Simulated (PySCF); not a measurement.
# One shape, several levels: C4H6O2 (methacrylic acid)

We compute a comparison of 5 runs (BLYP/def2-SVP, PBE/def2-SVP, SVWN5/def2-SVP, revPBE/def2-SVP, CCSD(T)/def2-SVP) of C4H6O2 (methacrylic acid). 

The calculation is run with PySCF 2.14.0.

1 further run of the same task is left out (set aside as unsound or not needed).

**1. Starting point**

The species is C4H6O2 (12 atoms), meant as a singlet with charge 0. SMILES: `C=C(C)C(=O)O`. One bond was lengthened or shortened from a relaxed shape.

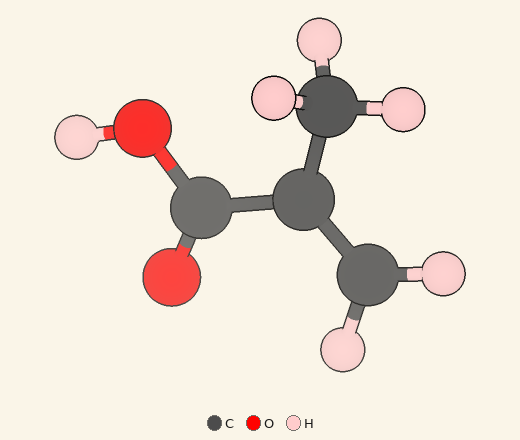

The structure, seen from a chosen angle (carbon dark grey, oxygen red, hydrogen pink).

**2. The energy at BLYP/def2-SVP (run 1)**

job.py

```python
from pyscf import gto, dft

mol = gto.Mole()
mol.atom = '''
C     -0.386794    -1.454329    -0.606501
C      0.086816    -0.347399    -0.042021
C      1.363056    -0.272499     0.731089
C     -0.698734     0.904611    -0.181961
O     -1.734834     1.010311    -0.789751
O     -0.137884     1.947881     0.449529
H      0.132686    -2.394789    -0.541291
H     -1.455010    -1.432790    -1.232470
H      1.168836     0.082991     1.741779
H      2.043826     0.435891     0.261849
H      1.837886    -1.248429     0.778349
H     -0.687374     2.737661     0.329409
'''
mol.max_memory = 1860
mol.charge = 0
mol.basis = 'def2-svp'
mol.verbose = 4
mol.build()

myscf = dft.RKS(mol, xc='blyp')
myscf.grids.level = 5
myscf.conv_tol = 1e-10
myscf.kernel()
if not myscf.converged:
    myscf = myscf.newton().run(myscf.mo_coeff, myscf.mo_occ)

e_tot = myscf.e_tot
print(f'total energy: {e_tot:.8f} hartree')
```

Started as:

```sh
$ OMP_NUM_THREADS=1 python job.py
```

What it wrote:

```text
PySCF version 2.14.0

[... 88 lines left out ...]
converged SCF energy = -306.144932584201
total energy: -306.14493258 hartree
```

Wall time 41 s (1 thread of Arm Neoverse V2, shared host); peak memory 0.62 GiB.

**3. A single-point energy at PBE/def2-SVP (run 2)**

geometry.xyz

```xyz
12

C     -0.386794    -1.454329    -0.606501
C      0.086816    -0.347399    -0.042021
C      1.363056    -0.272499     0.731089
C     -0.698734     0.904611    -0.181961
O     -1.734834     1.010311    -0.789751
O     -0.137884     1.947881     0.449529
H      0.132686    -2.394789    -0.541291
H     -1.455010    -1.432790    -1.232470
H      1.168836     0.082991     1.741779
H      2.043826     0.435891     0.261849
H      1.837886    -1.248429     0.778349
H     -0.687374     2.737661     0.329409
```

job.py

```python
from pyscf import gto, dft

system = gto.Mole()
system.atom = 'geometry.xyz'
system.charge = 0
system.verbose = 3
system.max_memory = 1860
system.basis = 'def2-svp'
system.build()

mf = dft.RKS(system, xc='pbe')
mf.grids.level = 5
mf.conv_tol = 1e-10
mf.kernel()
if not mf.converged:
    mf = mf.newton().run(mf.mo_coeff, mf.mo_occ)

e_final = mf.e_tot
print('E(%s) = %.9f' % ('PBE', e_final))
```

Started as:

```sh
$ OMP_NUM_THREADS=1 python job.py
```

What it wrote:

```text
converged SCF energy = -305.887664351172
E(PBE) = -305.887664351
```

Wall time 42 s (1 thread of Arm Neoverse V2, shared host); peak memory 0.62 GiB.

Runs 3 to 4 aren't shown in full; the table further down has their settings and results.

**4. The energy at CCSD(T)/def2-SVP (run 5)**

input.py

```python
from pyscf import gto, scf, cc

molecule = gto.Mole()
molecule.atom = [
    ('C', (-0.386794, -1.454329, -0.606501)),
    ('C', (0.086816, -0.347399, -0.042021)),
    ('C', (1.363056, -0.272499, 0.731089)),
    ('C', (-0.698734, 0.904611, -0.181961)),
    ('O', (-1.734834, 1.010311, -0.789751)),
    ('O', (-0.137884, 1.947881, 0.449529)),
    ('H', (0.132686, -2.394789, -0.541291)),
    ('H', (-1.455010, -1.432790, -1.232470)),
    ('H', (1.168836, 0.082991, 1.741779)),
    ('H', (2.043826, 0.435891, 0.261849)),
    ('H', (1.837886, -1.248429, 0.778349)),
    ('H', (-0.687374, 2.737661, 0.329409)),
]
molecule.max_memory = 1860
molecule.basis = 'def2-svp'
molecule.verbose = 3
molecule.charge = 0
molecule.build()

calc0 = scf.RHF(molecule)
calc0.conv_tol = 1e-10
calc0.kernel()
if not calc0.converged:
    calc0 = calc0.newton().run(calc0.mo_coeff, calc0.mo_occ)

mycc = cc.CCSD(calc0, frozen=6)
mycc.kernel()
e_t = mycc.ccsd_t()
e_final = mycc.e_tot + e_t
print('Final energy', e_final)
```

Started as:

```sh
$ OMP_NUM_THREADS=1 python input.py
```

What it wrote:

```text
converged SCF energy = -304.451792711651
E(CCSD) = -305.3933836311011  E_corr = -0.9415909194506192
CCSD(T) correction = -0.0318644746232155
Final energy -305.42524810572434
```

Wall time 3.6 min (1 thread of Arm Neoverse V2, shared host); peak memory 1.4 GiB.

**5. Overview of the runs**

```tsv
run	level	integration grid	frozen core orbitals	energy (Eh)	dipole moment (D) of the reference	HOMO energy (eV)	LUMO energy (eV)	wall time
1	BLYP/def2-SVP	5	–	-306.144933	1.73	-5.96	-1.82	41 s
2	PBE/def2-SVP	5	–	-305.887664	1.74	-6.11	-2.00	42 s
3	SVWN5/def2-SVP	5	–	-303.742349	1.76	-6.31	-2.22	27 s
4	revPBE/def2-SVP	5	–	-306.159742	1.74	-6.05	-1.92	41 s
5	CCSD(T)/def2-SVP	–	6	-305.425248	1.92	-10.34	2.84	3.6 min
```

**6. Results**

| quantity | value |
| --- | --- |
| run 5: total energy | -305.42525 Eh |
| run 5: dipole moment (Hartree–Fock density) | 1.92 D |
| run 5: HOMO energy (Hartree–Fock orbitals) | -10.34 eV |
| run 5: LUMO energy (Hartree–Fock orbitals) | 2.84 eV |
| run 5: HOMO–LUMO gap (Hartree–Fock orbitals) | 13.18 eV |
| run 5: correlation energy (6 core orbitals frozen) | -973.5 mEh |
| run 5: (T) correction | -31.86 mEh |
| run 5: T1 diagnostic | 0.015 |

In words: Over runs 1, 2, 3, 4 the dipole moment (its size) runs from 1.73 D (BLYP/def2-SVP) to 1.76 D (SVWN5/def2-SVP). Over runs 1, 2, 3, 4 the HOMO–LUMO gap runs from 4.09 eV (SVWN5/def2-SVP) to 4.14 eV (BLYP/def2-SVP). Totals of different functionals can't be ranked against each other. All runs together took 6.1 min, the longest 3.6 min.
